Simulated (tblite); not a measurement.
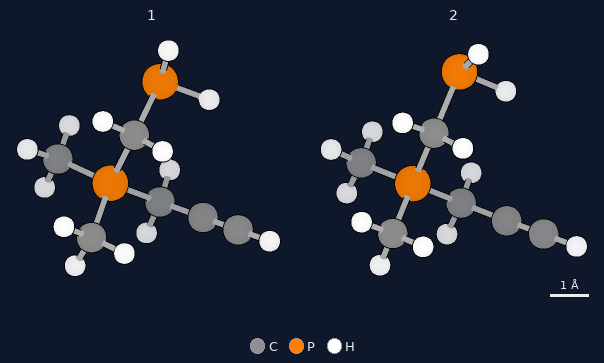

Two geometries of C6H13P2 (charge +1), drawn at one scale. One is the start of a relaxation, the other its converged end. Style: ball-and-stick. Shown at a tilt.

Level of theory: GFN2-xTB geometry optimisation, gas phase in tblite. 

Which geometry has the lower energy?

Structure 1 is the relaxed one. The largest move after the best rigid fit is that of an H atom, 0.51 Å. Largest moves by element: H 0.51 Å, P 0.42 Å, C 0.20 Å. Some distances before and after: C–P 1.750 → 1.808 Å, C–P 1.766 → 1.822 Å, C–P 1.774 → 1.805 Å, C–C 1.479 → 1.450 Å. Among the angles between lasting bonds that change: P–C–P 124.6° → 108.4°, P–C–H 105.7° → 112.6°, C–C–P 113.4° → 108.1°. Over 84 geometry steps the energy falls by 31.8 kJ/mol.
